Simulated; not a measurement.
# Layer-resolved density of states of C/Ag(111)

The density of states of C/Ag(111), projected onto the atoms of each layer (PBE, 6 × 6 k-points in the plane). Symbols along the top name the layers, the dashed line is the Fermi level. The brightest or darkest 1 % of values share one colour.

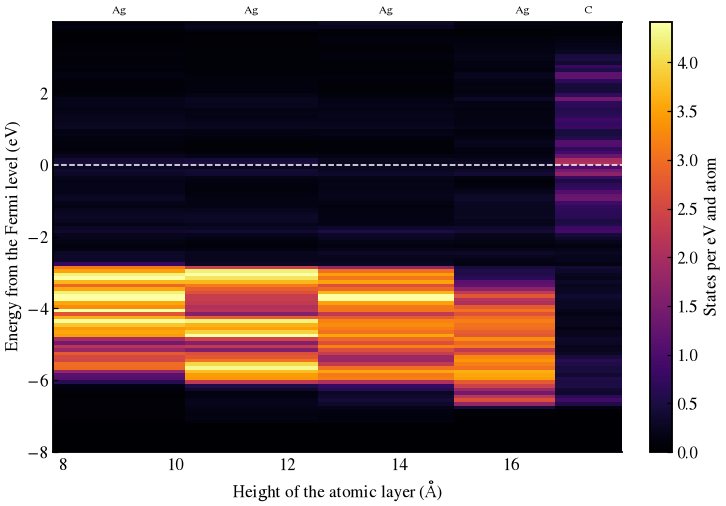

Within 1 eV of the Fermi level the C layer at 17.4 Å has the most states, 1.06 per eV and atom, and the Ag layers at 11.4 and 13.8 Å the fewest, 0.18. There is one C atom to 14.5 Å² of surface. C sits on the upper face alone, in fcc hollows; whether it would rather sit elsewhere isn't told here. The lower face is bare.

Values given without a source come from calculations.

Cost of the run (relaxation of atoms and DOS, PBE, Ag8C, 18 atoms, k-mesh 6×6×1, cutoff 420 eV): 4.4 min of wall time on 4 threads of Arm Neoverse V2, shared host.
